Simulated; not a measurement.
# Random alloy of the zinc-blende GaP-GaAs line, x = 0.375 (64 atoms): from LDA to hybrid functionals, part 2 of 3

What does exact exchange change in random alloy of the zinc-blende GaP-GaAs line, x = 0.375 (64 atoms)?

Kohn-Sham DFT, PBE, PAW (set soft_2), plane waves.

The cell: 32 Ga, 20 P and 12 As. The host structure and its lattice constant were typed by rule, without a check against the phase diagram. The Brillouin zone is sampled at Γ only, in a cell whose shortest periodic width is 11 Å.

So far. Step 2 (Plane-wave single point): The r.m.s. force component of 0.35 eV/Å and the pressure of 0.23 GPa set the scale for the differences below.

## Step 3: Functional HSE06

HSE06 mixes in a quarter of exact exchange at short range, which counters self-interaction, at a higher cost.

This step: Kohn-Sham DFT, HSE06, PAW (set soft_2), plane waves.

Input file input.yaml:

```yaml
crystal:
  lattice:
    - [11.2, 0.0, 0.0]
    - [0.0, 11.2, 0.0]
    - [0.0, 0.0, 11.2]
  atoms:
    [... the 64 atom lines of step 2 ...]
kpoints:
  mp_grid: { grid: [1, 1, 1] }
hamiltonian:
  xc: hse06
scf:
  occupations: { method: fixed }
output:
  forces: true
  stress: true
  populations: true
  dos:
    method: { smearing: { sigma: 0.08 } }
    de: 0.1
    projected: { site_lists: { As: [As], Ga: [Ga], P: [P] } }
  eigenvalues: true
```

The run is started by

```console
$ dft run input.yaml --threads 4 --pin off --max-ram 8192MiB --backend cpu --events-out ev --progress --plain --runs-dir out
```

Log:

```text
Warning: output.stress: scf.convergence.dr2_threshold = 1e-7 eV (the SCF's general default) is looser than the 1.6e-9 eV advised for a printed stress (1e-10 eV for each atom of the cell: 64, of which 16 are counted). What an SCF threshold leaves in a stress goes as its square root, and in the free energy as the threshold itself, and one threshold admits the most on a small cell: [...]
Warning: output.stress: scf.exx.energy_threshold = 1e-6 eV is looser than the 1.6e-7 eV advised for a stress under a hybrid functional (1e-8 eV for each atom of the cell: 64, of which 16 are counted). Every SCF of the exchange loop can meet its threshold on dr2 while the loop round them stops early: [...]
exact exchange: scf.exx.singularity resolves to wigner_seitz, which cuts the screened interaction at the faces of the exchange supercell's Wigner-Seitz cell, so that each pair interacts once, at the shortest of its separations (the periodic images that this leaves out come, [...]
[...]
davidson cushion auto → on  (no smearing: the cushion is to keep the highest requested band from converging to the state above it; pin scf.eigensolver.cushion to override)
Crystal: 64 atoms, lattice volume = 1404.928 Å³
Basis set: ecut = 420 eV, 27609 PW (Γ), exchange–correlation on 150×150×150 points (8 copies of the dense FFT grid, shifted against one another)
Bands: 418, of which v1, the nominal top of the filled ones, is band 348 counted from 1 (347 counted from 0)
Symmetry: 1 space group operations
[...]
k-points: 1
[...]
SCF iter   1: F=—  HF=-194462.721222 eV  |F-HF|=—  |Δ(HF+E_count)|=         —  Δρ=1.65e-3  dr2=2.27e-2  ethr=1.77e-3  ⟨swp⟩=10.0  Hψ=1780  notcnv=0
[...]
iter 6 solved again at ethr=6.26e-10 eV; its pass at ethr=2.37e-8 eV (dr2=4.36e-6 eV) is discarded
SCF iter   6: F=-194462.734548 eV  HF=-194462.734544 eV  |F-HF|=3.80e-6  |Δ(HF+E_count)|=   1.74e-6  Δρ=2.25e-5  dr2=4.68e-6  ethr=6.26e-10  ⟨swp⟩=5.0  Hψ=2398  notcnv=0
SCF 1 stopped early in 6 iterations: F = -194462.734548 eV  dr2 = 4.68e-6
[...]
Exchange kernel: α = 0.2500, screened, ω = 0.2079 Å⁻¹, Wigner–Seitz truncation, v(0) = 955.1764 eV·Å³, q-mesh 1×1×1, nearest image of the exchange supercell L = 11.20 Å, pair-density grid 50×50×50, without the augmentation charges, whose exchange is taken in its separable form (sized by the pseudopotential files, [...]
Frozen-core exchange: fock
SCF iter   1: F=—  HF=-194505.485026 eV  |F-HF|=—  |Δ(HF+E_count)|=         —  Δρ=1.27e-2  dr2=8.92e-1  ethr=6.73e-9  ⟨swp⟩=10.0  Hψ=3307  notcnv=0
[...]
SCF iter   7: F=—  HF=-194505.233312 eV  |F-HF|=—  |Δ(HF+E_count)|=   7.28e-3  Δρ=2.28e-4  dr2=4.16e-4  ethr=6.73e-9  ⟨swp⟩=6.0  Hψ=1796  notcnv=0
SCF iter   8: F=-194505.233038 eV  HF=-194505.233050 eV  |F-HF|=1.12e-5  |Δ(HF+E_count)|=   2.63e-4  Δρ=2.85e-5  dr2=1.92e-5  ethr=6.73e-9  ⟨swp⟩=4.0  Hψ=1592  notcnv=0
SCF 2 stopped early in 8 iterations: F = -194505.233038 eV  dr2 = 1.92e-5
  Residual-converged pass: ⟨swp⟩=3.0  Hψ=962  notcnv=0  max |occ|·‖R‖ = 6.3e-6 eV (tolerance 6.7e-6 eV)  dr2=1.93e-5  dr2_onsite=2.43e-6  max |Δocc| = 0.0e0
hybrid outer 1: dexx = +3.081e-1 eV, tail = 1.01e-3 eV
[...]
Frozen-core exchange: fock
SCF iter   1: F=—  HF=-194505.228801 eV  |F-HF|=—  |Δ(HF+E_count)|=         —  Δρ=6.05e-5  dr2=8.35e-5  ethr=7.26e-7  ⟨swp⟩=4.0  Hψ=1041  notcnv=0
[...]
SCF iter   6: F=—  HF=-194505.228826 eV  |F-HF|=—  |Δ(HF+E_count)|=   1.48e-7  Δρ=9.84e-7  dr2=1.56e-7  ethr=7.48e-11  ⟨swp⟩=7.0  Hψ=1071  notcnv=0  defer=3
SCF iter   7: F=-194505.228826 eV  HF=-194505.228826 eV  |F-HF|=1.72e-9  |Δ(HF+E_count)|=   2.51e-8  Δρ=4.16e-7  dr2=9.87e-9  ethr=1.89e-11  ⟨swp⟩=5.0  Hψ=981  notcnv=0
SCF 3 converged in 7 iterations: F = -194505.228826 eV  dr2 = 9.87e-9
[...]
hybrid outer 2: dexx = +3.213e-5 eV, tail = 5.11e-7 eV, Δε = 2.90e-3 eV (about 8.13e-5 eV left of the loop's levels), ΔF = 4.66e-3 eV/Å (tail 7.19e-4)
[...]
Frozen-core exchange: fock
SCF iter   1: F=—  HF=-194505.228822 eV  |F-HF|=—  |Δ(HF+E_count)|=         —  Δρ=1.65e-6  dr2=4.38e-8  ethr=3.67e-10  ⟨swp⟩=10.0  Hψ=1113  notcnv=0
[...]
SCF iter   2: F=-194505.228822 eV  HF=-194505.228822 eV  |F-HF|=5.38e-9  |Δ(HF+E_count)|=   6.11e-9  Δρ=4.40e-7  dr2=1.00e-8  ethr=4.84e-12  ⟨swp⟩=5.0  Hψ=1369  notcnv=0
SCF 4 converged in 2 iterations: F = -194505.228822 eV  dr2 = 1.00e-8
[...]
hybrid SCF converged: 3 outer / 17 inner (+6 warm-up), last move |dexx| = 1.68e-8 eV, tail = 2.26e-8 eV
Stability not checked: this state was not tested for a lower state beside it, because the functional holds exact exchange (a hybrid, or Hartree-Fock), whose exchange loop this test does not read (fock_operator; see scf.lower_state_search)
Free energy (F): -194505.228822 eV
Frozen-core exchange: fock
[...]
Internal energy: -194505.228822 eV  (E = F + TS)
E sigma→0 (E₀):  -194505.228822 eV
Fermi energy:    6.661534 eV
[...]
Σ components = -194505.228822   (vs F -194505.228822, Δ=2.91e-11)
--- Forces (eV/Å), atoms counted from 1 ---
  atom   1  Ga    -0.16729032    -0.11379400     0.24992779
  atom   2  P      0.38521013    -0.18663235     0.40472839
  atom   3  Ga    -0.40560197     0.18154975    -1.04480579
  atom   4  As     0.04107284    -0.11954907     0.54620218
[...]
atom  64  P      0.05292327    -0.16129762    -0.00944015
  max |Σ_I F_I| component: 1.22e-4 eV/Å
--- Stress (GPa, compression-positive) ---
       -1.750045       0.141079      -0.042585
        0.141079      -1.727139       0.107984
       -0.042585       0.107984      -1.757693
  P = ⅓ Tr σ = -1.7450 GPa (-17.450 kbar)
--- Band table (eV) ---
[...]
--- Löwdin populations: 64 sites ---
  site symbol       q [e]
     0     Ga     12.8774
     1      P      5.0857
     2     Ga     12.8763
[...]
63      P      5.0868
  spilling = 0.002081 (of n_electrons = 696.000000)
```

It took 4.5 min on 4 threads of INTEL XEON PLATINUM 8581C at 2.10GHz (Emerald Rapids), shared host; peak memory 4.5 GiB; 17 min of CPU time.

The program notes that the exchange threshold is loose for the stress and the SCF threshold is loose for the stress.

Forces differ from the reference by 13 meV/Å r.m.s., 3.7 % of their size; the pressure by -2.0 GPa and the gap by +0.97 eV. It took 4.5 min and 23 cycles; the reference's time can't be set against it, since the two runs asked for unlike analyses.

Read from the output:

- free energy: -194505.2288 eV
- free energy per atom: -3039.1442 eV/atom
- SCF cycles: 23
- pressure: -1.745 GPa
- r.m.s. force component: 0.3604 eV/Å
- longest force: 1.286 eV/Å
- Fermi energy: 6.662 eV
- gap (highest filled to lowest empty level): 1.934 eV
- spilling of the projection: 0.002081

Length of the force by element:

```tsv
element	coordination	atoms	mean length of the force (eV/Å)	spread	least	most
As	all	12	0.535	0.255	0.218	1.10
Ga	all	32	0.680	0.290	0.137	1.29
P	all	20	0.376	0.145	0.17	0.638
```

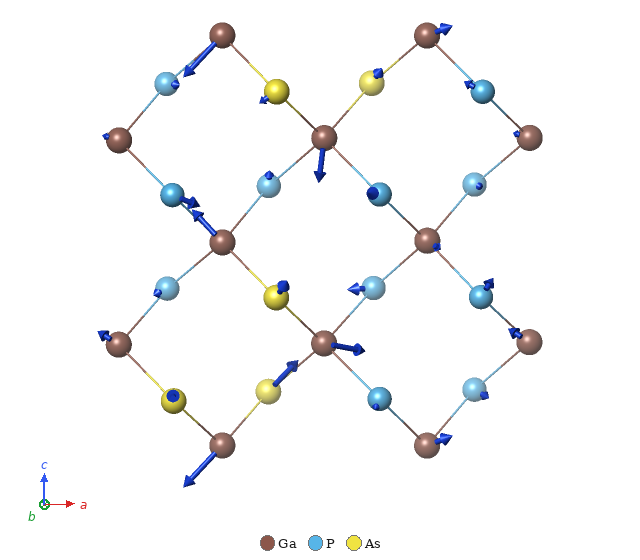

Forces as arrows; the longest in the cell is 1.29 eV/Å. Drawn is a slice 5 Å thick, seen along the normal of the ac plane.

Löwdin charges by element (they lack the spilled electrons, 0.023 e an atom on average):

```tsv
element	coordination	atoms	mean charge (e)	spread	least	most
As	all	12	-0.0683	0.003	-0.0736	-0.0632
Ga	all	32	0.123	0.0029	0.118	0.131
P	all	20	-0.0842	0.0045	-0.0932	-0.0764
```

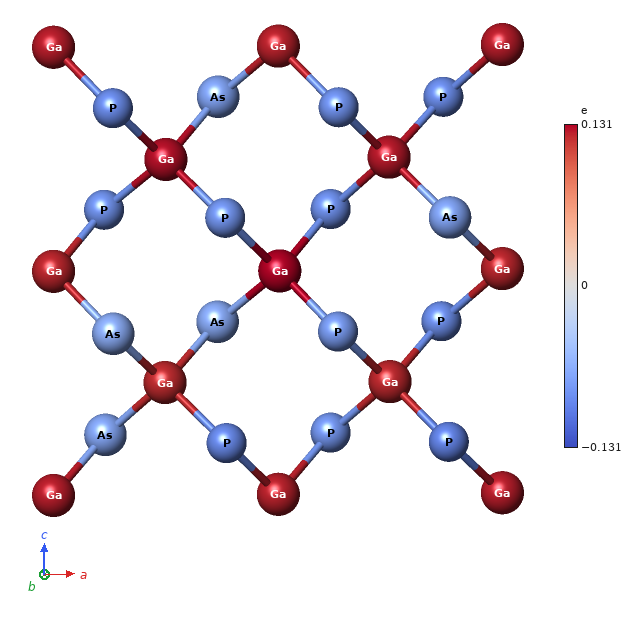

Atoms coloured by Löwdin charge. Drawn is a slice 5 Å thick, seen along the normal of the ac plane.

Density of states as counts of states in windows of 1 eV (from the Fermi level), total and the larger projections:

```tsv
from (eV)	to (eV)	total	P p	Ga p	As p	Ga s	P s	Ga d
-18	-17	319.9	0.5	0.2	0.3	0.0	0.5	317.8
-17	-16	0.1	0.0	0.0	0.0	0.0	0.0	0.1
-16	-14	0.0	0.0	0.0	0.0	0.0	0.0	0.0
-14	-13	2.0	0.0	0.0	0.0	0.9	0.5	0.0
-13	-12	19.5	0.4	4.3	0.3	3.9	3.0	0.3
-12	-11	24.5	0.5	5.6	0.3	4.1	10.0	0.4
-11	-10	17.9	0.0	5.2	0.0	0.2	9.1	0.4
-10	-8	0.0	0.0	0.0	0.0	0.0	0.0	0.0
-8	-7	17.7	4.6	1.2	3.6	7.9	0.1	0.0
-7	-6	9.9	2.8	0.6	1.6	4.6	0.1	0.0
-6	-5	22.4	6.2	2.4	3.7	7.4	1.7	0.1
-5	-4	11.1	3.3	0.5	2.0	3.1	1.3	0.1
-4	-3	49.0	18.5	17.2	10.7	1.5	0.4	0.2
-3	-2	12.0	5.2	4.0	2.7	0.0	0.0	0.0
-2	-1	63.9	29.7	16.8	16.7	0.0	0.0	0.3
-1	0	5.2	2.7	0.6	1.7	0.0	0.0	0.0
0	1	0.9	0.5	0.1	0.3	0.0	0.0	0.0
1	2	3.4	0.1	0.3	0.1	1.6	0.8	0.0
2	3	30.6	3.3	10.7	2.0	7.5	2.6	0.0
3	4	24.0	3.6	8.4	2.0	5.3	1.6	0.0
4	5	18.0	2.2	7.6	1.1	1.7	1.5	0.0
```

The curve was stored every 0.10 eV, coarse against its broadening of 0.08 eV, so these counts are rough.

With fixed occupations the program's Fermi level is the highest filled level; weight inside the gap is the broadening of levels at its edges.

The stored curve holds about 576 of the 696 electrons; the rest, give or take the few that broadening carries across the Fermi level, lie in deeper levels below its range.

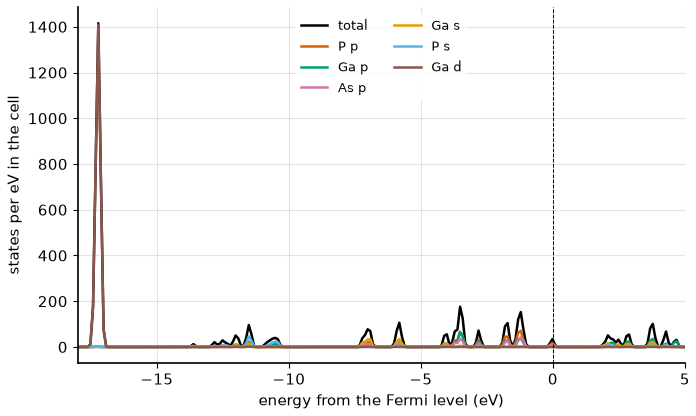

Total and projected density of states, with the broadening of the input.

The levels nearest the highest filled one (over half full), pooled over k-points and spins:

```tsv
level less the highest filled one (eV)	occupation
-1.15	2
-1.12	2
-1.09	2
-0.0449	2
-0.0378	2
0	2
1.93	0
2.07	0
2.08	0
2.09	0
2.11	0
2.22	0
```

## Step 4: Functional r2SCAN (500 eV)

The meta-GGA r2SCAN uses the kinetic energy density as well as the density and its gradient. Besides, the cutoff goes from 420 to 500 eV.

This step: Kohn-Sham DFT, r2SCAN, PAW (set soft_2), plane waves.

input.yaml, as its differences from that of step 3:

```diff
@@ -10,3 +10,3 @@
 hamiltonian:
-  xc: hse06
+  xc: r2scan
 scf:
```

Log:

```text
[...]
Crystal: 64 atoms, lattice volume = 1404.928 Å³
Basis set: ecut = 500 eV, 35585 PW (Γ), exchange–correlation on 360×360×360 points (64 copies of the dense FFT grid, shifted against one another)
Bands: 418, of which v1, the nominal top of the filled ones, is band 348 counted from 1 (347 counted from 0)
Symmetry: 1 space group operations
[...]
k-points: 1
[...]
SCF iter   1: F=—  HF=-194871.729957 eV  |F-HF|=—  |Δ(HF+E_count)|=         —  Δρ=9.29e-3  dr2=5.25e-1  dr2_τ=1.92e-1  ethr=1.77e-3  ⟨swp⟩=5.0  Hψ=1306  notcnv=0  defer=65
[...]
SCF iter   8: F=—  HF=-194872.076806 eV  |F-HF|=—  |Δ(HF+E_count)|=   7.58e-7  Δρ=4.33e-6  dr2=3.57e-7  dr2_τ=4.49e-9  ethr=3.08e-10  ⟨swp⟩=2.0  Hψ=701  notcnv=0  defer=68
SCF iter   9: F=-194872.076806 eV  HF=-194872.076806 eV  |F-HF|=5.62e-9  |Δ(HF+E_count)|=   1.99e-7  Δρ=1.45e-6  dr2=3.06e-8  dr2_τ=1.07e-9  ethr=1.44e-11  ⟨swp⟩=16.0  Hψ=2890  notcnv=0
SCF 1 converged in 9 iterations: F = -194872.076806 eV  dr2 = 3.06e-8
[...]
SCF converged after 9 iterations
Free energy (F): -194872.076806 eV
[...]
Internal energy: -194872.076806 eV  (E = F + TS)
E sigma→0 (E₀):  -194872.076806 eV
Fermi energy:    6.892580 eV
[...]
Σ components = -194872.076806   (vs F -194872.076806, Δ=0.00e0)
--- Forces (eV/Å), atoms counted from 1 ---
  atom   1  Ga    -0.16011271    -0.10766263     0.24153366
  atom   2  P      0.36798006    -0.17990691     0.39040343
  atom   3  Ga    -0.39346102     0.17420824    -1.00624311
  atom   4  As     0.04410936    -0.11792850     0.53003565
[...]
atom  64  P      0.05434489    -0.16176133    -0.01147976
  max |Σ_I F_I| component: 9.90e-6 eV/Å
--- Stress (GPa, compression-positive) ---
       -2.319893       0.132502      -0.035695
        0.132502      -2.300159       0.098822
       -0.035695       0.098822      -2.328646
  P = ⅓ Tr σ = -2.3162 GPa (-23.162 kbar)
--- Band table (eV) ---
[...]
--- Löwdin populations: 64 sites ---
  site symbol       q [e]
     0     Ga     12.8940
     1      P      5.0628
     2     Ga     12.8876
[...]
63      P      5.0638
  spilling = 0.002167 (of n_electrons = 696.000000)
```

The job ended after 36 s (4 threads; peak memory 4.4 GiB; 2.3 min of CPU time).

Forces differ from the reference by 14 meV/Å r.m.s., 3.9 % of their size; the pressure by -2.5 GPa and the gap by +0.50 eV. It took 36 s and 9 cycles; the reference's time can't be set against it, since the two runs asked for unlike analyses.

## Step 5: Functional LDA

LDA has no gradient correction and tends to overbind.

This step: Kohn-Sham DFT, LDA, PAW (set soft_2), plane waves.

input.yaml, as its differences from that of step 4:

```diff
@@ -10,3 +10,3 @@
 hamiltonian:
-  xc: r2scan
+  xc: lda
 scf:
```

Log:

```text
[...]
Crystal: 64 atoms, lattice volume = 1404.928 Å³
Basis set: ecut = 420 eV, 27609 PW (Γ)
Bands: 418, of which v1, the nominal top of the filled ones, is band 348 counted from 1 (347 counted from 0)
Symmetry: 1 space group operations
[...]
k-points: 1
[...]
SCF iter   1: F=—  HF=-190442.387548 eV  |F-HF|=—  |Δ(HF+E_count)|=         —  Δρ=4.02e-3  dr2=1.88e-1  ethr=1.77e-3  ⟨swp⟩=5.0  Hψ=1306  notcnv=0  defer=65
[...]
SCF iter   7: F=—  HF=-190442.266067 eV  |F-HF|=—  |Δ(HF+E_count)|=   8.76e-7  Δρ=5.85e-6  dr2=8.21e-7  ethr=6.58e-10  ⟨swp⟩=2.0  Hψ=701  notcnv=0  defer=68
SCF iter   8: F=-190442.266067 eV  HF=-190442.266067 eV  |F-HF|=1.33e-8  |Δ(HF+E_count)|=   1.52e-8  Δρ=1.71e-6  dr2=5.45e-8  ethr=1.44e-11  ⟨swp⟩=15.0  Hψ=3203  notcnv=0
SCF 1 converged in 8 iterations: F = -190442.266067 eV  dr2 = 5.45e-8
[...]
SCF converged after 8 iterations
Free energy (F): -190442.266067 eV
[...]
Internal energy: -190442.266067 eV  (E = F + TS)
E sigma→0 (E₀):  -190442.266067 eV
Fermi energy:    6.842781 eV
[...]
Σ components = -190442.266067   (vs F -190442.266067, Δ=0.00e0)
--- Forces (eV/Å), atoms counted from 1 ---
  atom   1  Ga    -0.15005250    -0.09698221     0.22436005
  atom   2  P      0.34032206    -0.16751449     0.36147810
  atom   3  Ga    -0.37008775     0.16167201    -0.93990768
  atom   4  As     0.04514834    -0.10529666     0.48923524
[...]
atom  64  P      0.04343097    -0.14694688    -0.00901775
  max |Σ_I F_I| component: 2.96e-5 eV/Å
--- Stress (GPa, compression-positive) ---
       -4.679253       0.120984      -0.028437
        0.120984      -4.661666       0.087967
       -0.028437       0.087967      -4.688372
  P = ⅓ Tr σ = -4.6764 GPa (-46.764 kbar)
--- Band table (eV) ---
[...]
--- Löwdin populations: 64 sites ---
  site symbol       q [e]
     0     Ga     12.9601
     1      P      5.0004
     2     Ga     12.9509
[...]
63      P      5.0014
  spilling = 0.001948 (of n_electrons = 696.000000)
```

It took 14 s on 4 threads; peak memory 1.9 GiB; 50 s of CPU time.

Forces differ from the reference by 34 meV/Å r.m.s., 9.5 % of their size; the pressure by -4.9 GPa and the gap by -0.23 eV.

## Step 6: Functional PBE0

PBE0 mixes in a quarter of exact exchange at all ranges.

This step: Kohn-Sham DFT, PBE0, PAW (set soft_2), plane waves.

input.yaml, as its differences from that of step 5:

```diff
@@ -10,3 +10,3 @@
 hamiltonian:
-  xc: lda
+  xc: pbe0
 scf:
```

Log:

```text
[...]
Crystal: 64 atoms, lattice volume = 1404.928 Å³
Basis set: ecut = 420 eV, 27609 PW (Γ), exchange–correlation on 150×150×150 points (8 copies of the dense FFT grid, shifted against one another)
Bands: 418, of which v1, the nominal top of the filled ones, is band 348 counted from 1 (347 counted from 0)
Symmetry: 1 space group operations
[...]
k-points: 1
[...]
SCF iter   1: F=—  HF=-194462.720292 eV  |F-HF|=—  |Δ(HF+E_count)|=         —  Δρ=1.61e-3  dr2=2.28e-2  ethr=1.77e-3  ⟨swp⟩=9.0  Hψ=1780  notcnv=0
[...]
SCF iter   6: F=-194462.733780 eV  HF=-194462.733776 eV  |F-HF|=3.84e-6  |Δ(HF+E_count)|=   3.10e-6  Δρ=2.24e-5  dr2=4.60e-6  ethr=6.06e-10  ⟨swp⟩=5.0  Hψ=2442  notcnv=0
SCF 1 stopped early in 6 iterations: F = -194462.733780 eV  dr2 = 4.60e-6
[...]
Frozen-core exchange: fock
SCF iter   1: F=—  HF=-194509.714246 eV  |F-HF|=—  |Δ(HF+E_count)|=         —  Δρ=1.19e-2  dr2=7.82e-1  ethr=6.61e-9  ⟨swp⟩=10.0  Hψ=3302  notcnv=0
[...]
SCF iter   7: F=—  HF=-194509.646935 eV  |F-HF|=—  |Δ(HF+E_count)|=   1.81e-3  Δρ=5.55e-5  dr2=5.92e-4  ethr=6.61e-9  ⟨swp⟩=5.0  Hψ=1715  notcnv=0
SCF iter   8: F=-194509.646826 eV  HF=-194509.646838 eV  |F-HF|=1.22e-5  |Δ(HF+E_count)|=   9.71e-5  Δρ=1.32e-5  dr2=5.71e-5  ethr=6.61e-9  ⟨swp⟩=6.0  Hψ=1140  notcnv=0
SCF 2 stopped early in 8 iterations: F = -194509.646826 eV  dr2 = 5.71e-5
[...]
hybrid outer 1: dexx = +4.125e-1 eV, tail = 1.13e-3 eV
Frozen-core exchange: fock
SCF iter   1: F=—  HF=-194509.643127 eV  |F-HF|=—  |Δ(HF+E_count)|=         —  Δρ=5.52e-5  dr2=6.50e-5  ethr=8.08e-7  ⟨swp⟩=4.0  Hψ=1034  notcnv=0
[...]
SCF iter   8: F=—  HF=-194509.643177 eV  |F-HF|=—  |Δ(HF+E_count)|=   9.50e-8  Δρ=7.13e-7  dr2=1.39e-8  ethr=4.73e-12 (applied; sched 1.00e-12)  ⟨swp⟩=13.0  Hψ=1243  notcnv=0
SCF iter   9: F=-194509.643177 eV  HF=-194509.643177 eV  |F-HF|=2.91e-10  |Δ(HF+E_count)|=   3.43e-9  Δρ=1.29e-7  dr2=1.20e-9  ethr=3.65e-12 (applied; sched 1.00e-12)  ⟨swp⟩=3.0  Hψ=929  notcnv=0
SCF 3 converged in 9 iterations: F = -194509.643177 eV  dr2 = 1.20e-9
[...]
Frozen-core exchange: fock
SCF iter   1: F=—  HF=-194509.643175 eV  |F-HF|=—  |Δ(HF+E_count)|=         —  Δρ=1.66e-6  dr2=4.61e-8  ethr=4.20e-10  ⟨swp⟩=10.0  Hψ=1120  notcnv=0
[...]
SCF iter   2: F=-194509.643175 eV  HF=-194509.643175 eV  |F-HF|=1.14e-9  |Δ(HF+E_count)|=   4.89e-9  Δρ=3.10e-7  dr2=7.79e-9  ethr=9.80e-12 (applied; sched 4.59e-12)  ⟨swp⟩=4.0  Hψ=1372  notcnv=0
SCF 4 converged in 2 iterations: F = -194509.643175 eV  dr2 = 7.79e-9
[...]
Free energy (F): -194509.643175 eV
Frozen-core exchange: fock
[...]
Internal energy: -194509.643175 eV  (E = F + TS)
E sigma→0 (E₀):  -194509.643175 eV
Fermi energy:    6.308644 eV
[...]
Σ components = -194509.643175   (vs F -194509.643175, Δ=2.91e-11)
--- Forces (eV/Å), atoms counted from 1 ---
  atom   1  Ga    -0.16740451    -0.11419642     0.25092462
  atom   2  P      0.38639735    -0.18732427     0.40673638
  atom   3  Ga    -0.40698911     0.18217576    -1.04888093
  atom   4  As     0.04146128    -0.12057522     0.54920159
[...]
atom  64  P      0.05455591    -0.16348485    -0.01013291
  max |Σ_I F_I| component: 1.28e-4 eV/Å
--- Stress (GPa, compression-positive) ---
       -1.991919       0.141258      -0.042268
        0.141258      -1.968890       0.107735
       -0.042268       0.107735      -1.999571
  P = ⅓ Tr σ = -1.9868 GPa (-19.868 kbar)
--- Band table (eV) ---
[...]
--- Löwdin populations: 64 sites ---
  site symbol       q [e]
     0     Ga     12.8772
     1      P      5.0864
     2     Ga     12.8762
[...]
63      P      5.0874
  spilling = 0.002078 (of n_electrons = 696.000000)
```

Elapsed: 4.7 min, on 4 threads; peak memory 4.5 GiB.

Forces differ from the reference by 14 meV/Å r.m.s., 4.0 % of their size; the pressure by -2.2 GPa and the gap by +1.6 eV. It took 4.7 min and 25 cycles; the reference's time can't be set against it, since the two runs asked for unlike analyses.

[end of part 2 of 3]

[Logs are printed without paths, hosts, clocks, repeated set-up lines and the standing remarks that a program may print on its own settings, such as how far it seeks lower states.]

[Hosts, paths, dates, database ids (printed as entryN), source tags and the programs' standing remarks are cut or masked in the printed files.]
